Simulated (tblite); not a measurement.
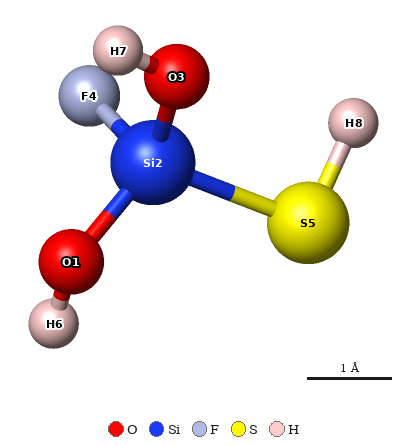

The structure as given in the input (ball-and-stick view, seen at a tilt; atoms are numbered from 1 in the order of the input). Bond lengths as drawn: F–Si 1.61 Å, H–O 0.95 Å, H–S 1.32 Å, O–Si 1.60 to 1.61 Å and S–Si 2.12 Å.

**Polarizability calculation, with input and output: SiH3SO2F**

SiH3SO2F, SMILES O[Si](O)(F)S, computed with GFN2-xTB, R-SCC (tblite 0.8.0).

The geometry comes from this level: GFN2-xTB.

## The input (calc.py)
```python
import json
import numpy as np
from tblite.interface import Calculator
from tblite.library import ffi
from tblite.interface import symbols_to_numbers

symbols = list(map(str, np.loadtxt("start.xyz", skiprows=2, usecols=0, dtype=str, ndmin=1)))
numbers = np.array(symbols_to_numbers(symbols))
positions = np.loadtxt("start.xyz", skiprows=2, usecols=(1, 2, 3), ndmin=2) / 0.52917721

def dipole(field):
    tb = Calculator("GFN2-xTB", numbers, positions, charge=0, uhf=0)
    tb.set("verbosity", 0)
    tb.set("accuracy", 0.01)
    tb.add("electric-field", ffi.new("double[3]", list(field)))
    return tb.singlepoint()

F = 0.001  # field step, atomic units
sp = dipole([0.0, 0.0, 0.0])
alpha = np.array([(dipole(F * v).get('dipole') - dipole(-F * v).get('dipole')) / (2 * F) for v in np.eye(3)])
print(f"E = {sp.get('energy'):.8f} Eh")
print("polarizability tensor (bohr^3)")
for row in alpha:
    print("".join(f"{v:12.4f}" for v in row))
w = np.linalg.eigvalsh((alpha + alpha.T) / 2)
print("principal values", np.round(w, 3), " isotropic %.3f" % w.mean())
out = {k: np.asarray(sp.get(k)).tolist() for k in ("energy", "gradient", "charges", "dipole", "orbital-energies", "orbital-occupations")}
out.update(symbols=symbols, positions=(positions * 0.529177210903).tolist(), alpha=alpha.tolist())
json.dump(out, open("results.json", "w"))
```

## File start.xyz
```
8

O      0.152080     1.653190     0.177560
Si    -0.035380     0.087150    -0.135380
O      1.384060    -0.644450    -0.271360
F     -0.798120    -0.031430    -1.551210
S     -1.177400    -0.910450     1.350320
H     -0.590060     2.221410     0.363330
H      2.097680    -0.254610    -0.770450
H     -1.032850    -2.120800     0.837180
```

Run as:
```bash
python calc.py
```

## What the program printed
```
E = -19.54670405 Eh
polarizability tensor (bohr^3)
     43.1621      2.3712     -8.4417
      2.3711     47.1978     -2.7034
     -8.4417     -2.7034     41.6002
principal values [33.891 45.024 53.046]  isotropic 43.987
```

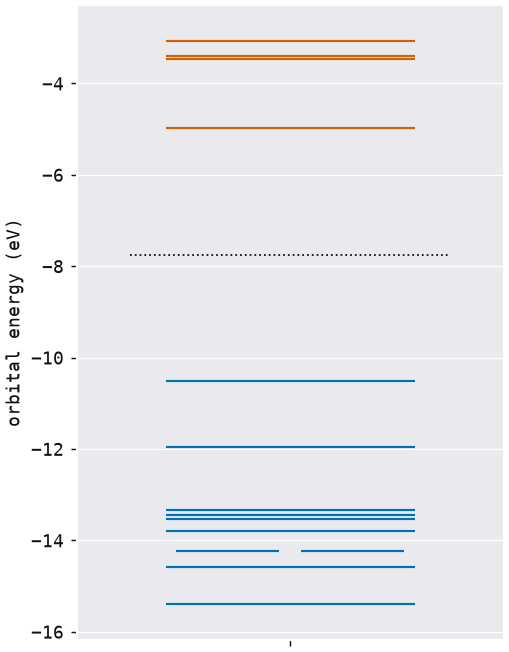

Orbital energies near the frontier; the dotted line parts filled from empty levels, and levels within 0.02 eV of each other stand side by side. Highest filled −10.51 eV, lowest empty −4.98 eV, 5.53 eV apart.

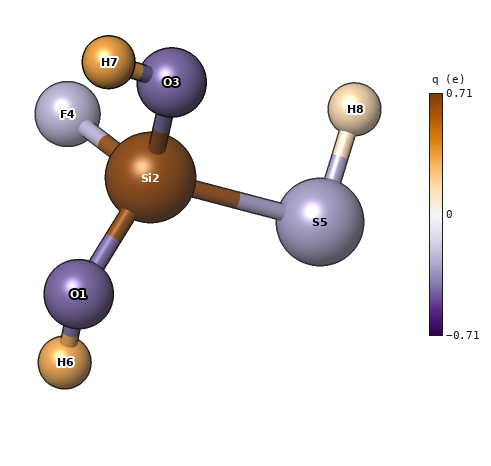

Mulliken charges, as the colour of each atom (ball-and-stick view, seen at a tilt; atoms are numbered from 1 in the order of the input). By element: O −0.45 to −0.44, Si +0.68, F −0.27, S −0.33 and H +0.17 to +0.33 e.

## Summary

| quantity | value |
| --- | --- |
| outcome | converged |
| total energy | −19.546704 hartree |
| basis functions | 33 |
| largest force | 0.026 eV/Å |
| HOMO | −10.51 eV |
| LUMO | −4.98 eV |
| dipole moment | 2.22 D |
| hardware | 1 thread of Intel Xeon @ 2.50GHz (Skylake/Cascade Lake), 189 GiB of memory available, shared host |
| wall time | 0.78 s |
| peak memory | 0.067 GiB |
